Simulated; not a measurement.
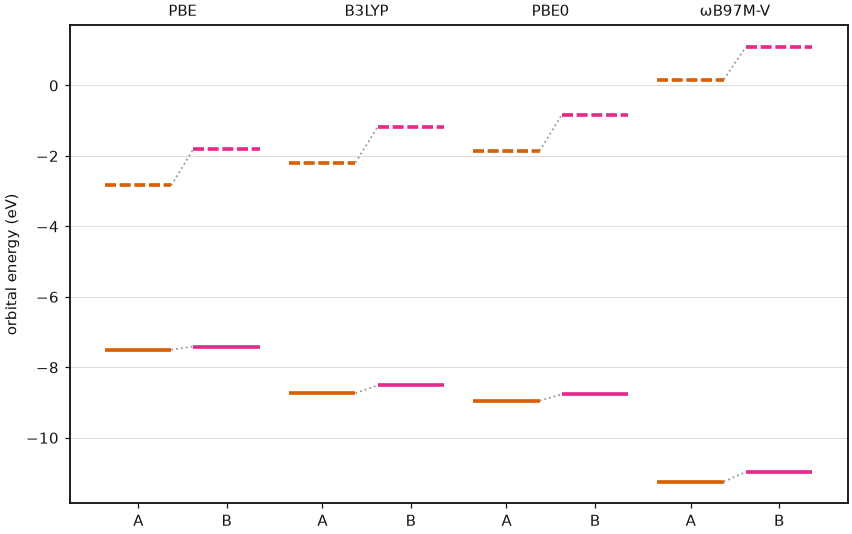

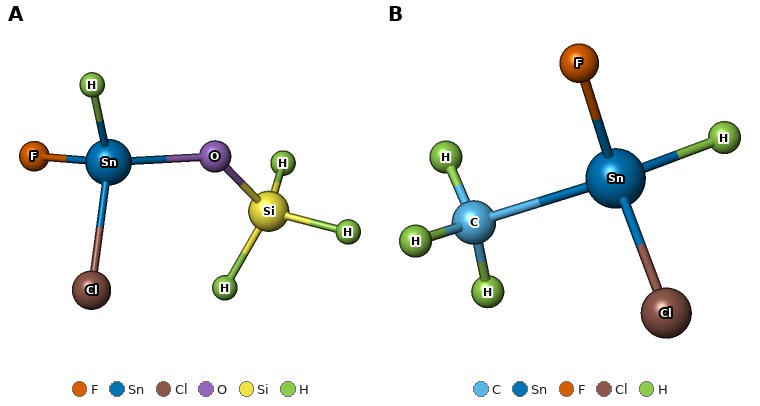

One change: A, SnSiH₄OClF (SMILES [F][Sn@@H]([Cl])[O][SiH3]), becomes B, CH₄ClFSn (SMILES [CH3][Sn@@H]([F])[Cl]). SiH₃O (bound through O) on Sn is replaced by CH₃. HOMO (solid) and LUMO (dashed) computed in def2-TZVPP at PBE0-D4/def2-TZVP geometries, both minima by their frequencies, gas phase. Empty levels above zero depend strongly on the basis.

**What does the change do to HOMO and LUMO?**

PBE: the HOMO rises by 0.09 eV, the LUMO rises by 1.03 eV, and the separation goes from 4.66 to 5.61 eV. B3LYP: the HOMO rises by 0.22 eV, the LUMO rises by 1.01 eV, and the separation goes from 6.54 to 7.33 eV. PBE0: the HOMO rises by 0.18 eV, the LUMO rises by 1.02 eV, and the separation goes from 7.09 to 7.93 eV. ωB97M-V: the HOMO rises by 0.28 eV, the LUMO rises by 0.92 eV, and the separation goes from 11.41 to 12.06 eV.

**Do the functionals agree on the effect?**

They agree on the direction for both levels; the HOMO shift lies between 0.09 and 0.28 eV and the LUMO shift between 0.92 and 1.03 eV, while the separations themselves differ by up to 6.8 eV between functionals.

Note: core potentials past krypton; spin-orbit coupling is left out, and with Sn it can shift these values; one conformer of each flexible molecule.
